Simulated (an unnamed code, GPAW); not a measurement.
# A Li chain with one Ag atom in line: relaxation, then transmission at several levels, part 2 of 3

Wanted: T(E) of a Li chain with one Ag atom in line at a relaxed geometry in two programs, beside the unrelaxed structure.

GPAW 26.7.0 and the unnamed code; unnamed-code plane waves; relaxation of the junction with the lead ends held; PAW set soft_1 (the session's first sound run).

So far. Step 2 (Relaxation): The relaxation lowered the energy of the cell by 0.164 eV.

### 3. Plane-wave reference (PBE)

Plane waves give the reference curve, free of the bias of atom-centred orbitals.

This step: unnamed-code plane waves; Landauer transmission by layers, zero bias; PAW set soft_1 (unnamed code).

input.yaml

```yaml
crystal:
  lattice:
    - [9.0, 0.0, 0.0]
    - [0.0, 9.0, 0.0]
    - [0.0, 0.0, 37.889]
  atoms:
    - { symbol: Li, position: [0.5, 0.5, 0.0389295046] }
    - { symbol: Li, position: [0.5, 0.5, 0.1167885138] }
    - { symbol: Li, position: [0.5, 0.5, 0.194647523] }
    - { symbol: Li, position: [0.5, 0.5, 0.2725065322] }
    - { symbol: Li, position: [0.5587998869, 0.441066507, 0.3551040152] }
    - { symbol: Li, position: [0.4838631631, 0.5109690123, 0.4362921563] }
    - { symbol: Ag, position: [0.5975218273, 0.4167160175, 0.4939381759] }
    - { symbol: Li, position: [0.4950033879, 0.5056377933, 0.5536586566] }
    - { symbol: Li, position: [0.5120235142, 0.4951062439, 0.6405636408] }
    - { symbol: Li, position: [0.5, 0.5, 0.7274934678] }
    - { symbol: Li, position: [0.5, 0.5, 0.805352477] }
    - { symbol: Li, position: [0.5, 0.5, 0.8832114862] }
    - { symbol: Li, position: [0.5, 0.5, 0.9610704954] }
kpoints:
  mp_grid: { grid: [1, 1, 2] }
hamiltonian:
  xc: pbe
  pseudopotentials: { kind: paw, paw: { folder: soft_1 } }
scf:
  occupations: { method: fermi_dirac, width: 0.1 }
output:
  transmission:
    leads: [[0, 1]]
    e_range: [-2, 2]
    de: 0.025
    kmesh: [1, 1]
    reduced_basis: true
  write_potential: true
  write_density: true
  volumetric_format: npy
```

On the command line:

```bash
$ dft run input.yaml --threads 4 --pin off --max-ram 8192MiB --backend cpu --events-out ev --progress --plain --runs-dir out
```

Numbers of over 12 decimals in the logs are rounded to 6 here.

The log of the run:

```text
[...]
Crystal: 13 atoms, lattice volume = 3069.009 Å³
Basis set: ecut = 420 eV, 59931 PW (Γ)
Bands: 41, of which v1, the nominal top of the filled ones, is band 28 counted from 1 (27 counted from 0)
Symmetry: 1 space group operations
[...]
k-points: 2
[...]
SCF iter  11: F=-10034.041735 eV  HF=-10034.041735 eV  |F-HF|=1.06e-8  |Δ(HF+E_count)|=   3.54e-7  Δρ=9.15e-7  dr2=7.73e-8  ethr=1.82e-10  ⟨swp⟩=8.0  Hψ=347  notcnv=0
SCF 1 converged in 11 iterations: F = -10034.041735 eV  dr2 = 7.73e-8
[...]
transmission: 47 of 282 steps passed
transmission: 94 of 282 steps passed
[...]
transmission: 282 of 282 steps passed
WARN: The output density's exchange-correlation potential varies sharply where the density is thin. Do not read a vacuum level from v_tot or v_xc, or from such a field of the output density. On a cell that repeats whose density bears no net charge and no dipole along the vacuum's axis use v_es (v_loc + v_h of the components); under efield.dipole_correction with no amplitude use v_es + v_field, which holds any externa [...]
SCF converged after 11 iterations
Free energy (F): -10034.041735 eV
[...]
Internal energy: -10033.751377 eV  (E = F + TS)
E sigma→0 (E₀):  -10033.896556 eV
Entropy (-TS):   -0.290359 eV (-22.335 meV/atom)
Fermi energy:    -2.746494 eV
[...]
--- Band table (eV) ---
  k-point 0: bands = [... 24 lower, -3.2778, -3.1737, -2.9236, -2.8149, -2.4431, -2.2875, -1.8776, -1.7436, ... 9 higher]
  k-point 1: bands = [... 24 lower, -3.3070, -3.1118, -3.0171, -2.7041, -2.5645, -2.1510, -2.0152, -1.6487, ... 9 higher]
--- Transmission ---
  basis      : 717 plane waves across, 47 finite elements along
  points     : 1, standing for a mesh of 1 x 1
  filling    : by the input's occupations and mesh, since the crystals that have channels conduct as metals do. If one of these is a semiconductor, that mesh has misplaced its level
  energies   : 161 from -2.000000 to 2.000000 eV about the Fermi level, 0.025000 eV apart; the leads are filled to 0.000000 eV, and channels, transmission and decay are at 0.000000 eV
  crystal 0  : Li1, at the sites [0, 1], period 2.9500 Å, over 23.60 Å; its Hamiltonian steps by up to 13.4 meV
    offset         : up to 0.0000 Å between an atom of the period and one for which it stands
    filled         : 7.6 meV over the level at which it is neutral
    channels       : 1.000000e0 a spin
    conductance    : 9.5655e13 S/m² at 300 K; may be off by some 0.0 % by where its bands' edges are placed, 0.0 % from the distance to neutral
  junction   : crystal 0 to crystal 0, 0.00 to 34.94 Å
    transmission   : 4.550918e-1 a spin
    error estimate : 4.484426e-5 a spin from the reduction of the transverse basis, at the most 1.460377e-3 at 1.675000 eV
    conductance    : 4.3532e13 S/m² at 300 K (4.3532e13 on every other energy)
    error estimate : 0.0 % from the energy spacing and 0.0 % from band edges of the leads and from resonances (wavevectors taken as independent; lower de), 0.0 % from the reduction of the transverse basis, 1.6 % from the steps of its leads' Hamiltonians or their offsets (lay more layers), 0.4 % from the distance to neutral
    resistance     : 1.2517e-2 Ω µm² beyond half of each lead's own
```

Wall time 97 s (4 threads of Arm Neoverse N1, shared host); peak memory 2.3 GiB; 5.4 min of CPU time.

This step gave:

```
lead level                                              : 0 eV from the Fermi level
transmission at the Fermi level (one spin)              : 0.4551
open channels of the lead at the Fermi level (one spin) : 1
step of the potential along the lead                    : 13.4 meV
offset of the lead                                      : 0 Å
filling of the lead less its bulk value, in size        : 7.6 meV
conductance                                             : 0.4551 G₀
```

One spin. The transmission, zone mean by energy, zero at the Fermi level:

```tsv
energy (eV)	transmission, zone mean
-2.0000	0
-1.7500	0
-1.5000	0
-1.2500	0
-1.0000	0
-0.7500	0.00388
-0.5000	0.165
-0.2500	0.479
0.0000	0.455
0.2500	0.408
0.5000	0.457
0.7500	0.537
1.0000	0.405
1.2500	0.0785
1.5000	0.495
1.7500	1.68
2.0000	1.44
```

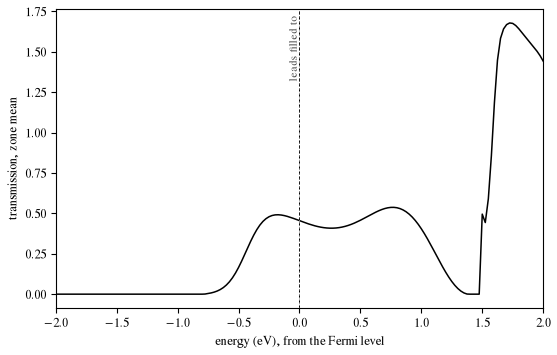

Transmission, zone mean, plotted against energy.

One spin. Table of open channels, zone mean by energy, zero at the Fermi level:

```tsv
energy (eV)	open channels, zone mean
-1.000	0
-0.500	1
0.000	1
0.500	1
1.000	1
1.500	2
2.000	2
```

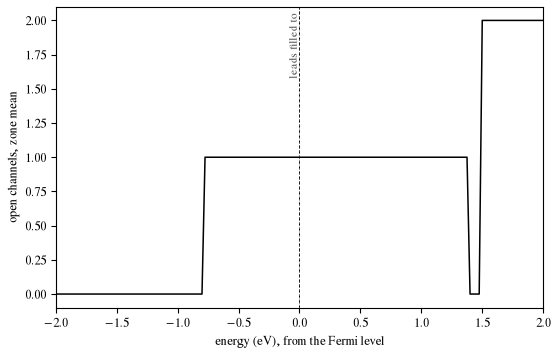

Open channels, zone mean, plotted against energy.

Crystal 0, spin -, k parallel (0, 0); distinct values, listed up to 1.5 1/Å. Im kz of the slowest decaying states against energy, zero at the Fermi level:

```tsv
energy (eV)	decay 1 (Å⁻¹)	decay 2 (Å⁻¹)	decay 3 (Å⁻¹)	decay 4 (Å⁻¹)
-2.000	0.643	0.961	1.18	1.21
-1.500	0.497	0.890	1.12	1.15
-1.000	0.276	0.812	1.05	1.10
-0.500	0.726	0.983	1.03	1.18
0.000	0.628	0.909	0.968	1.12
0.500	0.512	0.828	0.898	1.06
1.000	0.360	0.738	0.821	0.997
1.500	0.103	0.634	0.737	0.929
2.000	0.204	0.509	0.642	0.855
```

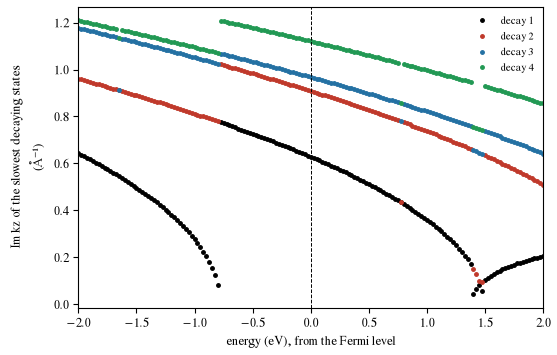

Im kz of the slowest decaying states, plotted against energy.

Crystal 0, spin -, k parallel (0, 0). The Re kz of states that move upwards by energy, zero at the Fermi level:

```tsv
energy (eV)	channel 1 (Å⁻¹)	channel 2 (Å⁻¹)
-0.800	-	-
-0.600	0.254	-
-0.400	0.370	-
-0.200	0.459	-
0.000	0.535	-
0.200	0.604	-
0.400	0.668	-
0.600	0.730	-
0.800	0.791	-
1.000	0.855	-
1.200	0.928	-
1.400	-	-
1.600	0.174	0.174
1.800	0.289	0.289
2.000	0.370	0.370
```

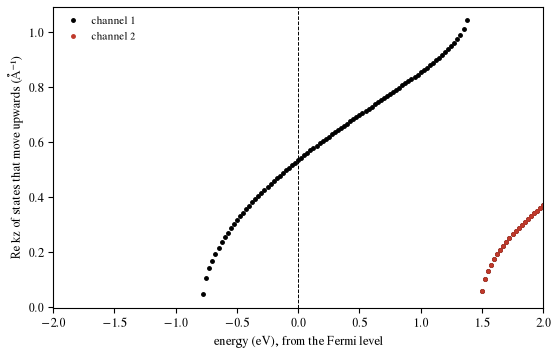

Re kz of states that move upwards, plotted against energy.

The electrostatic potential energy of an electron (with the applied field's), less the Fermi level, planar mean oscillates, so the rows of the table below give means over windows of 2.96 Å about each position, cut where the curve ends. Its maxima inside the range that stand out by 2 % of the span (Å: eV): 3.0: 3.23, 5.9: 3.21, 8.9: 3.21, 12.0: 3.16, 14.9: 3.08, 17.6: 2.89, 19.8: 2.96, 22.8: 3.19, 25.9: 3.24, 29.0: 3.22, 32.0: 3.22, 34.9: 3.23. Its minima: 1.5: 2.38, 4.4: 2.37, 7.4: 2.39, 10.4: 2.30, 13.5: 2.30, 16.6: 2.17, 18.5: 2.14, 21.0: 2.20, 24.3: 2.34, 27.5: 2.33, 30.5: 2.39, 33.4: 2.38, 36.4: 2.38.

The electrostatic potential energy of an electron (with the applied field's), less the Fermi level, planar mean by z; means over each step:

```tsv
z (Å)	electrostatic potential energy of an electron (with the applied field's), less the Fermi level, planar mean (eV)
1.48	2.89
4.44	2.89
7.40	2.89
10.36	2.83
13.32	2.80
16.28	2.68
19.24	2.51
22.20	2.84
25.16	2.89
28.12	2.86
31.08	2.89
34.04	2.89
37.00	2.80
```

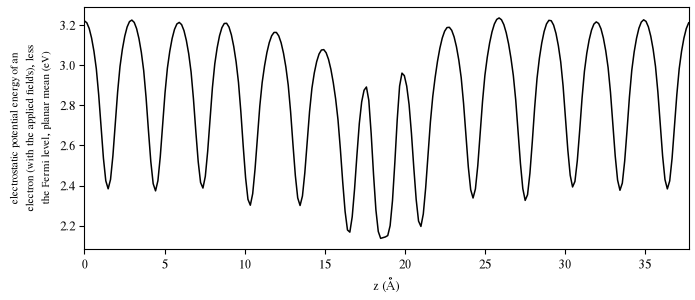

Electrostatic potential energy of an electron (with the applied field's), less the Fermi level, planar mean against z.

The valence density, planar mean oscillates, so the rows of the table below give means over windows of 2.96 Å about each position, cut where the curve ends. Its maxima inside the range that stand out by 2 % of the span (Å: e/Å³): 1.5: 0.0461, 4.4: 0.0460, 7.4: 0.0460, 10.4: 0.0454, 13.5: 0.0464, 16.6: 0.0449, 18.6: 0.237, 21.0: 0.0448, 24.3: 0.0462, 27.5: 0.0454, 30.5: 0.0460, 33.4: 0.0460, 36.4: 0.0461. Its minima: 3.6: 0.00465, 5.3: 0.00458, 9.5: 0.00473, 11.2: 0.00404, 15.7: 0.00386, 17.2: 0.00699, 20.3: 0.00666, 21.8: 0.00361, 26.6: 0.00382, 28.4: 0.00473, 32.6: 0.00458, 34.3: 0.00465.

Table of valence density, planar mean by z; means over each step:

```tsv
z (Å)	valence density, planar mean (e/Å³)
1.48	0.0125
4.44	0.0125
7.40	0.0126
10.36	0.0123
13.32	0.0125
16.28	0.0136
19.24	0.0813
22.20	0.0109
25.16	0.0121
28.12	0.0124
31.08	0.0125
34.04	0.0125
37.00	0.0151
```

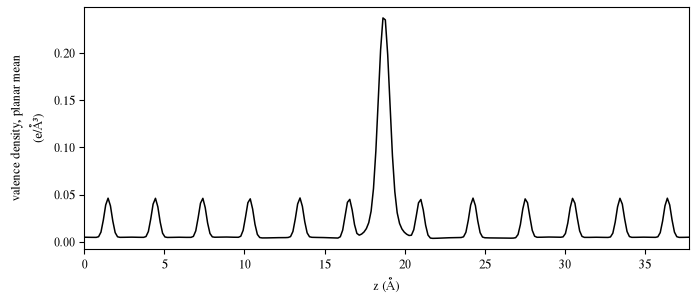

Valence density, planar mean, plotted against z.

T at the Fermi level is 0.455 of 1 open channels a spin.

### 4. Double-zeta polarised basis

The script solves lead and junction separately, takes H and S in the orbital basis, and joins semi-infinite leads through their self-energies; the dzp basis is the working standard.

This step: GPAW LCAO, PAW setups; Landauer transmission from Green's functions with principal layers (ASE), zero bias (GPAW 26.7.0).

run.py

```python
import json
import numpy as np
from ase import Atoms
from ase.transport.calculators import TransportCalculator
from gpaw import GPAW, FermiDirac
from gpaw.lcao.tools import get_lcao_hamiltonian
from scipy.linalg import eigh

# The junction with lead layers at both ends, along the third cell vector
device = Atoms(
    ['Li', 'Li', 'Li', 'Li', 'Li', 'Li', 'Ag', 'Li', 'Li', 'Li', 'Li', 'Li', 'Li'],
    positions=[
        [4.50000, 4.50000, 1.47500],
        [4.50000, 4.50000, 4.42500],
        [4.50000, 4.50000, 7.37500],
        [4.50000, 4.50000, 10.32500],
        [5.02920, 3.96960, 13.45454],
        [4.35477, 4.59872, 16.53067],
        [5.37770, 3.75044, 18.71482],
        [4.45503, 4.55074, 20.97757],
        [4.60821, 4.45596, 24.27032],
        [4.50000, 4.50000, 27.56400],
        [4.50000, 4.50000, 30.51400],
        [4.50000, 4.50000, 33.46400],
        [4.50000, 4.50000, 36.41400]],
    cell=[[9.0, 0.0, 0.0], [0.0, 9.0, 0.0], [0.0, 0.0, 37.889]],
    pbc=True)

# One principal layer of the lead: the first 3 atoms of the device
lead = Atoms(
    ['Li', 'Li', 'Li'],
    positions=[
        [4.50000, 4.50000, 1.47500],
        [4.50000, 4.50000, 4.42500],
        [4.50000, 4.50000, 7.37500]],
    cell=[[9.0, 0.0, 0.0], [0.0, 9.0, 0.0], [0.0, 0.0, 8.85]],
    pbc=True)

settings = dict(mode='lcao', basis='dzp', xc='PBE', h=0.2,
                occupations=FermiDirac(0.1), maxiter=250,
                mixer=dict(beta=0.1, nmaxold=8, weight=100.0),
                convergence=dict(density=0.0001))
energies = np.arange(-2, 2 + 1e-9, 0.025)
eta = 0.0001
n1, n2 = 1, 1
# k and -k transmit alike, so half of the mesh across the current serves
mesh = [(i, j) for i in range(n1) for j in range(n2) if (i, j) <= (-i % n1, -j % n2)]
weights = np.array([1 if (i, j) == (-i % n1, -j % n2) else 2 for i, j in mesh]) / (n1 * n2)

# [... helper functions left out ...]
fermi_lead = ground_state(lead, (1, 1, 13), 'lead.txt')
fermi_device = ground_state(device, (1, 1, 2), 'device.txt')
# [... loop over the mesh left out, but for ...]
        # Shift the lead onto the potential of the device's first layer
        shift = ((H[:, 0, 0] - H0[:, 0, 0]) / S0[0, 0]).real.mean()
# [...]
kT = 8.617333e-5 * 300
bias = [0.1, 0.2, 0.5, 1.0, 1.5, 2.0]
# [... integrals and printing left out ...]
```

On the command line:

```bash
$ OMP_NUM_THREADS=1 OPENBLAS_NUM_THREADS=1 python run.py
```

The log of the run:

```text
basis functions: device 87, principal layer 15
Fermi level: lead -2.7382 eV, device -2.6469 eV; lead shifted by 0.0001 eV
largest coupling past the next layer 1.28e-08 eV, largest misfit of the first layer 0.026 eV
  E-E_F (eV)   T (one spin)  channels
    -2.000    5.8595e-18    0.0000
    -1.975    5.8661e-18    0.0000
    -1.950    5.8801e-18    0.0000
    -1.925    5.9036e-18    0.0000
    -1.900    5.9393e-18    0.0000
    -1.875    5.9910e-18    0.0000
    -1.850    6.0642e-18    0.0000
    -1.825    6.1672e-18    0.0000
    -1.800    6.3128e-18    0.0000
    -1.775    6.5226e-18    0.0000
    -1.750    6.8350e-18    0.0000
    -1.725    7.3263e-18    0.0000
    -1.700    8.1711e-18    0.0000
    -1.675    9.8721e-18    0.0000
    -1.650    1.4632e-17    0.0000
    -1.625    5.5350e-17    0.0000
[...]
1.825    5.8114e-01    1.0000
     1.850    7.4667e-01    1.0000
     1.875    8.7317e-01    1.0000
     1.900    9.5084e-01    1.0000
     1.925    9.8386e-01    1.0000
     1.950    9.8287e-01    1.0000
     1.975    9.5888e-01    1.0000
     2.000    9.2061e-01    1.0000
conductance at 300 K: 0.52487 G0 a cell; thermopower 4.958 uV/K
current from the zero-bias T(E) at 0.1 V: 4.0661 uA
current from the zero-bias T(E) at 0.2 V: 8.1283 uA
current from the zero-bias T(E) at 0.5 V: 20.186 uA
current from the zero-bias T(E) at 1.0 V: 37.693 uA
current from the zero-bias T(E) at 1.5 V: 49.032 uA
current from the zero-bias T(E) at 2.0 V: 58.866 uA
```

This step gave:

- conductance: 0.5249 G₀
- thermopower: 4.958 μV/K
- largest coupling past the next principal layer: 1.28e-8 eV
- largest misfit of the first principal layer: 0.02578 eV
- shift that aligns the lead: 1.18e-4 eV
- basis functions of the junction: 87
- basis functions of a principal layer: 15
- transmission at the Fermi level (one spin): 0.5250

One spin. The transmission, zone mean by energy, zero at the Fermi level:

```tsv
energy (eV)	transmission, zone mean
-2.0000	0
-1.7500	0
-1.5000	0
-1.2500	0
-1.0000	0
-0.7500	0.00810
-0.5000	0.283
-0.2500	0.574
-0.2000	0.578
0.0000	0.525
0.2500	0.450
0.5000	0.446
0.7500	0.494
1.0000	0.508
1.2500	0.421
1.5000	0.199
1.7500	0.119
1.9250	0.984
2.0000	0.921
```

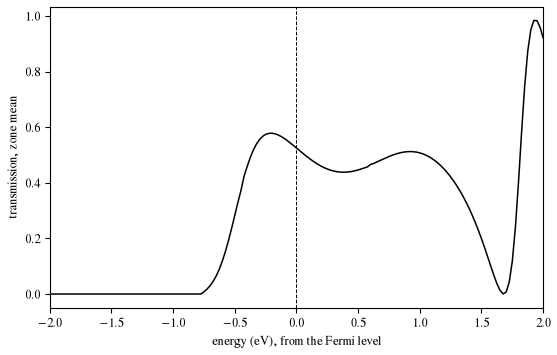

Transmission, zone mean against energy.

Crossings of the lead's bands, unfolded to its shortest repeat. The open channels, zone mean by energy, zero at the Fermi level:

```tsv
energy (eV)	open channels, zone mean
-1.000	0
-0.500	1
0.000	1
0.500	1
1.000	1
1.500	1
2.000	1
```

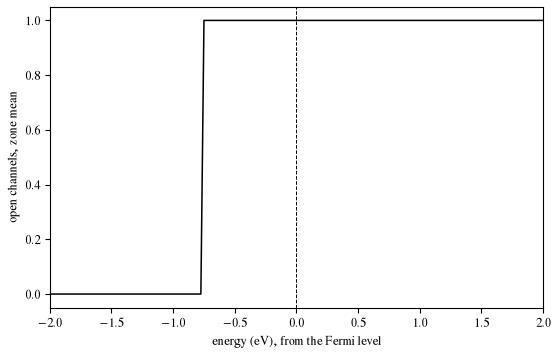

Open channels, zone mean, plotted against energy.

Not self-consistent under bias; the bias window is split evenly. Current through one cell, from the zero-bias transmission against bias:

```tsv
bias (V)	current through one cell, from the zero-bias transmission (μA)
0.100	4.07
0.200	8.13
0.500	20.2
1.000	37.7
1.500	49.0
2.000	58.9
```

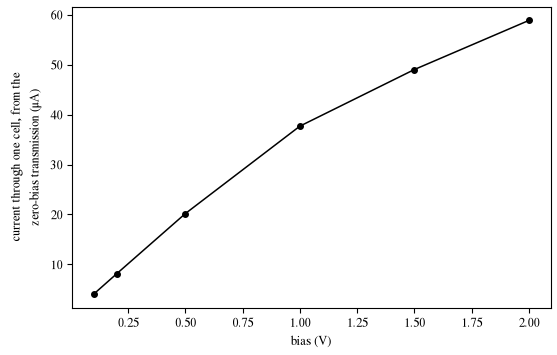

Current through one cell, from the zero-bias transmission, plotted against bias.

The transmission of the three most open eigenchannels by energy, zero at the Fermi level:

```tsv
energy (eV)	channel 1	channel 2 = channel 3
-0.800	7.1e-11	0
-0.600	0.120	0
-0.400	0.458	0
-0.200	0.578	0
0.000	0.525	0
0.200	0.460	0
0.400	0.438	0
0.600	0.466	0
0.800	0.503	0
1.000	0.508	0
1.200	0.448	0
1.400	0.308	0
1.600	0.0677	0
1.800	0.402	0
2.000	0.921	0
```

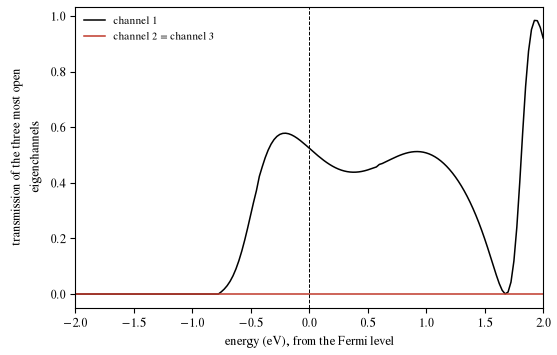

Transmission of the three most open eigenchannels against energy.

At the Fermi level T is 0.525 against 0.455 in plane waves. Couplings past the next layer reach 1.3e-8 eV, small enough to drop; the matrix elements of the cell's first layer differ from the bulk lead's by up to 0.026 eV. That layer keeps its own values in the calculation, and only beyond it is the lead taken as perfect. The Fermi levels of lead and junction count from different zeros of potential, one for each periodic cell; with both set to zero, the small remaining shift is what aligns them. By hand: G = 0.5249 × 77.48 μS = 40.7 μS, a resistance of 24.6 kΩ; at 0.1 V a linear junction would pass 4.07 μA, and the integral over the bias window gives 4.07 μA. Mott's formula, S = -(π²/3)(k_B²T/e) d ln T/dE, has the prefactor 7.33 μV/K·eV at 300 K; T = 0.5343 at -0.025 eV and 0.5157 at 0.025 eV give a slope of -0.708 per eV and S = 5.19 μV/K, beside 4.96 μV/K from the thermal integral, which interpolates the same grid.

### 5. Single-zeta polarised basis

The second zeta is dropped, the polarisation orbitals stay.

run.py: that of step 4 with these lines changed.

```diff
@@ -38,3 +38,3 @@
 
-settings = dict(mode='lcao', basis='dzp', xc='PBE', h=0.2,
+settings = dict(mode='lcao', basis='szp(dzp)', xc='PBE', h=0.2,
                 occupations=FermiDirac(0.1), maxiter=250,
```

The log of the run:

```text
basis functions: device 63, principal layer 12
Fermi level: lead -2.8434 eV, device -2.7138 eV; lead shifted by -0.0003 eV
largest coupling past the next layer 1.26e-08 eV, largest misfit of the first layer 0.029 eV
  E-E_F (eV)   T (one spin)  channels
    -2.000    4.6558e-23    0.0000
    -1.975    4.4324e-23    0.0000
    -1.950    4.2142e-23    0.0000
[...]
1.975    9.6685e-01    1.0000
     2.000    9.8944e-01    1.0000
conductance at 300 K: 0.54383 G0 a cell; thermopower 4.991 uV/K
current from the zero-bias T(E) at 0.1 V: 4.2135 uA
current from the zero-bias T(E) at 0.2 V: 8.4256 uA
current from the zero-bias T(E) at 0.5 V: 20.975 uA
current from the zero-bias T(E) at 1.0 V: 39.498 uA
current from the zero-bias T(E) at 1.5 V: 51.8 uA
current from the zero-bias T(E) at 2.0 V: 63.309 uA
```

This step gave:

```
conductance                                    : 0.5438 G₀
thermopower                                    : 4.991 μV/K
largest coupling past the next principal layer : 1.26e-8 eV
largest misfit of the first principal layer    : 0.02886 eV
shift that aligns the lead                     : -2.79e-4 eV
basis functions of the junction                : 63
basis functions of a principal layer           : 12
transmission at the Fermi level (one spin)     : 0.5439
```

One spin. Table of transmission, zone mean by energy, zero at the Fermi level:

```tsv
energy (eV)	transmission, zone mean
-2.0000	0
-1.7500	0
-1.5000	0
-1.2500	0
-1.0000	0
-0.7500	0.00503
-0.5000	0.307
-0.2500	0.602
0.0000	0.544
0.2500	0.468
0.5000	0.473
0.7500	0.551
1.0000	0.628
1.1000	0.639
1.2500	0.617
1.5000	0.396
1.7500	0.0261
2.0000	0.989
```

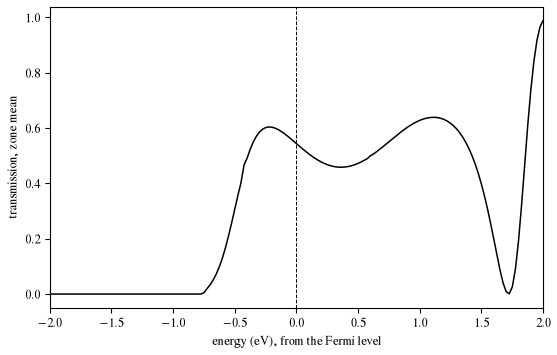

Transmission, zone mean against energy.

The conductance, 0.544 G₀, lies 3.6 % above that of the dzp run.

[end of part 2 of 3]

[Logs are printed without paths, hosts, clocks, repeated set-up lines and the standing remarks that a program may print on its own settings, such as how far it seeks lower states.]

[Hosts, paths, dates, database ids (printed as entryN), source tags and the programs' standing remarks are cut or masked in the printed files.]
